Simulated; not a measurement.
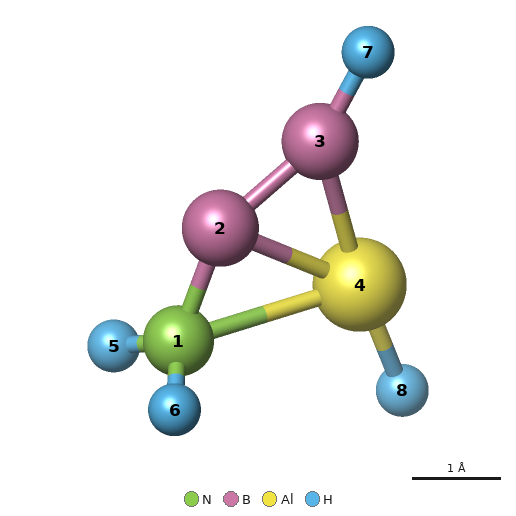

The computed structure is the end point of a PBE0-D4/def2-TZVP optimisation. No frequency run is at hand to confirm it as a minimum.

Which atoms are bonded, and how long are the bonds?

```tsv
bond	length (Å)
N1–B2	1.439
N1–Al4	2.274
N1–H5	1.011
N1–H6	1.011
B2–B3	1.504
B2–Al4	2.072
B3–Al4	2.026
B3–H7	1.182
Al4–H8	1.581
```

Run time: the PBE0-D4/def2-TZVP run behind this (8 atoms in its input) took 26 s of wall time on 2 threads of Arm Neoverse V2. The host was shared, so the time is rough. The program was a development build.
